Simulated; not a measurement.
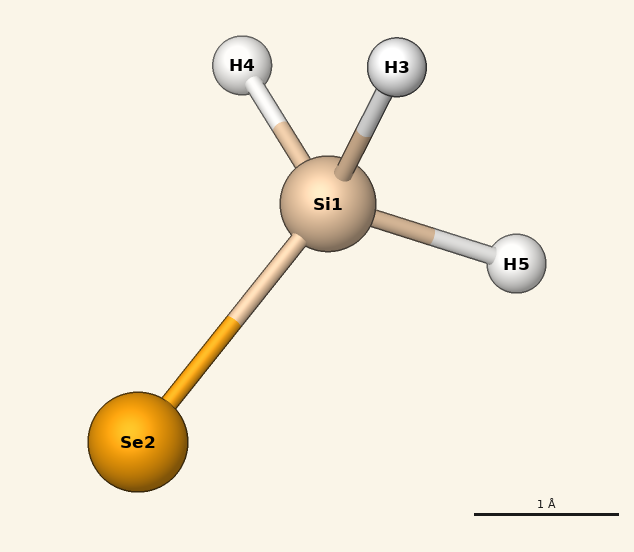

Charge −1, singlet. Computed geometry: PBE-D4/def2-SVPD optimisation. No frequency run is at hand to confirm it as a minimum.

Q: Describe the coordination of atom 1.

A: Si1 has 4 neighbours (Se2 at 2.22, H3 at 1.53, H4 at 1.53, H5 at 1.53 Å); the arrangement is tetrahedral.

Cost: the calculation behind this (5 atoms in its input) took 8 s of wall time on 2 threads of Arm Neoverse V2. The host was shared, so the time is rough. The program was a development build.
